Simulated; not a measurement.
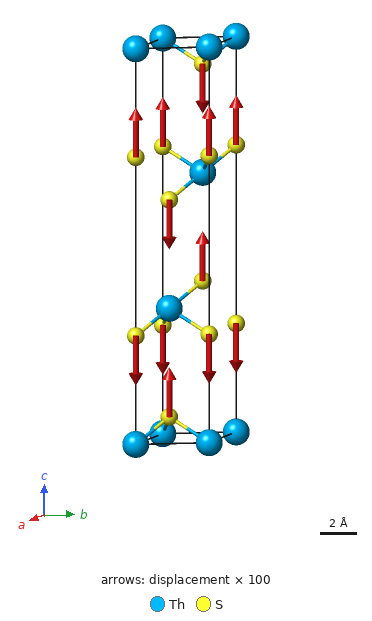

This is a relaxation of a crystal of ThS2 (built on the CdCl2 type). The starting structure is drawn; red arrows show the displacements (the part carried along by the change of the cell is left out), magnified 100 times.

A ball-and-stick model of the conventional cell (3 times the calculation's cell), seen slightly off an axis. Lengths and directions refer to the drawn axes.

Case: volume × 0.980.

Theory: DFT PBEsol, scalar-relativistic, plane waves, PAW. Set-up: plane-wave cutoff 420 eV; k-point mesh 6 × 6 × 6; occupations gaussian; smearing width 0.05 eV; no spin polarisation; cell relaxed at fixed volume; force threshold 0.01 eV/Å; at most 40 steps.

**What happened in the run?**

After 2 accepted moves (4 points after the start) the energy has fallen by 9.8 meV per cell of the calculation. The largest force component goes from 0.2 to 0.0058 eV/Å. The pressure goes from 1.22 to −0.07 GPa. The line search rejected the trial step at point 1 of the run. At 1 point the geometry stayed and the basis and grid were re-selected for the new cell (energy shift of less than 0.05 meV per cell of the calculation at most each time). The largest moves relative to the cell, 0.028 Å, are those of S atoms. Th stays in place. The drawn cell changes at constant volume: a = b 4.169 → 4.199 Å (+0.7 %), c 22.492 → 22.174 Å (−1.4 %). Near-neighbour distances that change, for instance: S–Th 2.750 → 2.770 Å. The space group stays R-3m (No. 166).

Run time: the PBEsol fixed-volume relaxation behind this (3 atoms in its input) took 11 s on 4 threads of Arm Neoverse N1, with a peak memory of 0.44 GiB. Command: `dft run input.yaml --threads 4 --pin off --max-ram 4096MiB --backend cpu --events-out ev --progress --plain --runs-dir out`. The host was shared with other jobs. The program was a development build.
